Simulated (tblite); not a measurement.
## CF3: geometry relaxation

System: CF3, multiplicity 2, SMILES F[C](F)F.
Method: GFN2-xTB geometry optimisation, gas phase (tblite 0.8.0).

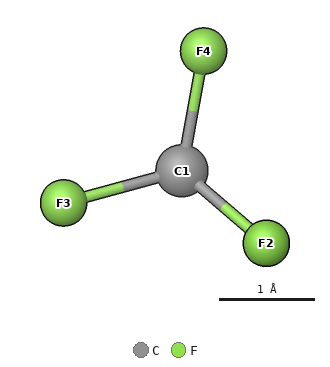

Figure 1. The input geometry (ball-and-stick view, seen on its broad side; atoms are numbered from 1 in the order of the input). Bond lengths as drawn: C–F 1.33 to 1.36 Å.

## The input
```
{"job": {"kind": "relax", "xc": "GFN2-xTB", "basis": "xTB"}, "charge": 0, "multiplicity": 2}
C     -1.381100    -0.261500     0.316400
F     -2.542400     0.399700     0.585900
F     -0.852100    -0.678000     1.485300
F     -1.704800    -1.323000    -0.408600
```

The first line tells a small driver script what to run in tblite; the rest is the geometry in Å.

Machine: 1 CPU thread, shared host.

Launched with:
```bash
OMP_NUM_THREADS=1 python <driver script> task.json out
```

## The program's output
```
step      E/eV     max force
  0    -442.06312    2.437
  1    -442.15123    0.893
  2    -442.17040    0.481
  3    -442.18121    0.292
  4    -442.18357    0.052
  5    -442.18363    0.017
  6    -442.18364    0.013
  7    -442.18365    0.011
  8    -442.18366    0.005
```

## Trajectory as extended XYZ (Å, eV, eV/Å), 9 frames, from step=0 to step=8
```
4
Properties=species:S:1:pos:R:3:forces:R:3 step=0 energy=-442.06312
C    -1.3811   -0.2615    0.3164   -1.7600  -0.7800   1.4950
F    -2.5424    0.3997    0.5859    1.3270  -0.1660  -0.3410
F    -0.8521   -0.6780    1.4853   -0.0620   0.5770  -0.9880
F    -1.7048   -1.3230   -0.4086    0.4950   0.3690  -0.1660
4
Properties=species:S:1:pos:R:3:forces:R:3 step=1 energy=-442.15123
C    -1.4063   -0.2727    0.3377   -0.6660  -0.3960   0.4430
F    -2.5234    0.3973    0.5810    0.1820   0.3300  -0.0350
F    -0.8530   -0.6698    1.4712    0.2370   0.1860  -0.0350
F    -1.6977   -1.3178   -0.4110    0.2470  -0.1190  -0.3730
4
Properties=species:S:1:pos:R:3:forces:R:3 step=2 energy=-442.17040
C    -1.4220   -0.2816    0.3487   -0.1430  -0.2920   0.0020
F    -2.5178    0.4036    0.5798   -0.2330   0.4150   0.0700
F    -0.8485   -0.6653    1.4690    0.2460   0.0380   0.2120
F    -1.6921   -1.3195   -0.4185    0.1300  -0.1610  -0.2840
4
Properties=species:S:1:pos:R:3:forces:R:3 step=3 energy=-442.18121
C    -1.4339   -0.2926    0.3552    0.0290  -0.0870  -0.0930
F    -2.5187    0.4147    0.5803   -0.1860   0.2160   0.0630
F    -0.8415   -0.6618    1.4712    0.1200  -0.0140   0.1640
F    -1.6864   -1.3231   -0.4278    0.0370  -0.1150  -0.1350
4
Properties=species:S:1:pos:R:3:forces:R:3 step=4 energy=-442.18357
C    -1.4388   -0.2981    0.3570    0.0240   0.0060  -0.0360
F    -2.5210    0.4218    0.5813   -0.0320   0.0310   0.0270
F    -0.8372   -0.6604    1.4740    0.0030  -0.0040   0.0280
F    -1.6835   -1.3261   -0.4334    0.0050  -0.0320  -0.0180
4
Properties=species:S:1:pos:R:3:forces:R:3 step=5 energy=-442.18363
C    -1.4387   -0.2983    0.3567    0.0050   0.0040  -0.0150
F    -2.5214    0.4225    0.5817    0.0000   0.0050   0.0160
F    -0.8371   -0.6604    1.4744   -0.0100   0.0020   0.0010
F    -1.6833   -1.3267   -0.4339    0.0060  -0.0110  -0.0020
4
Properties=species:S:1:pos:R:3:forces:R:3 step=6 energy=-442.18364
C    -1.4386   -0.2981    0.3563   -0.0030   0.0010  -0.0050
F    -2.5214    0.4226    0.5821    0.0080  -0.0010   0.0100
F    -0.8373   -0.6604    1.4744   -0.0110   0.0040  -0.0060
F    -1.6832   -1.3269   -0.4339    0.0060  -0.0040   0.0010
4
Properties=species:S:1:pos:R:3:forces:R:3 step=7 energy=-442.18365
C    -1.4385   -0.2980    0.3559   -0.0060  -0.0020   0.0020
F    -2.5213    0.4227    0.5825    0.0090  -0.0030   0.0030
F    -0.8377   -0.6603    1.4743   -0.0070   0.0040  -0.0070
F    -1.6830   -1.3272   -0.4339    0.0040   0.0010   0.0020
4
Properties=species:S:1:pos:R:3:forces:R:3 step=8 energy=-442.18366
C    -1.4386   -0.2980    0.3558   -0.0040  -0.0010   0.0030
F    -2.5211    0.4227    0.5828    0.0040  -0.0020   0.0000
F    -0.8380   -0.6602    1.4742   -0.0020   0.0020  -0.0040
F    -1.6828   -1.3274   -0.4339    0.0010   0.0020   0.0010
```

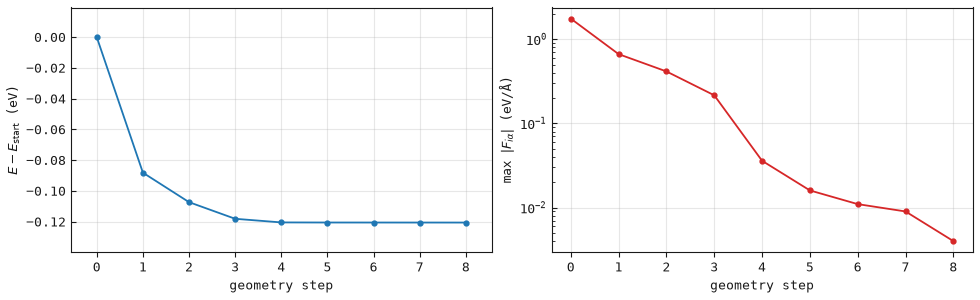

Figure 2. Progress of the relaxation, step by step (steps are counted from 0).

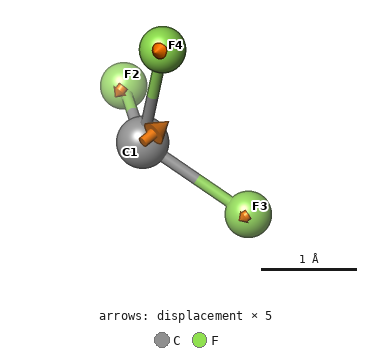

Figure 3. The starting structure with the displacements as orange arrows, magnified 5 times (ball-and-stick view, seen at an oblique angle). The two geometries are laid on each other by the best rigid fit. C1 moves most after the best rigid fit: 0.079 Å. By element the largest moves are C 0.079 Å, F 0.034 Å. Among the contacts that change: C1–F2 1.363 → 1.320 Å, C1–F3 1.349 → 1.320 Å, C1–F4 1.326 → 1.320 Å. Among the angles that change: F2–C1–F4 106.8° → 112.1°, F2–C1–F3 108.2° → 112.2°, F3–C1–F4 108.8° → 112.1°. After 8 geometry steps the energy has fallen by 0.121 eV. Largest force component: 1.8 eV/Å at the start, 0.004 eV/Å at the end. (Atoms are counted from 1 in the order of the input.)

## Summary

```json
{"quantity": "outcome", "value": "converged"}
{"quantity": "total energy", "value": "−442.1837 eV"}
{"quantity": "peak memory", "value": "0.32 GiB"}
```

Run time: the GFN2-xTB geometry optimisation behind this (4 atoms in its input) took 0.02 s on one thread of Arm Neoverse V1. The machine was shared with other jobs, which can slow a run.
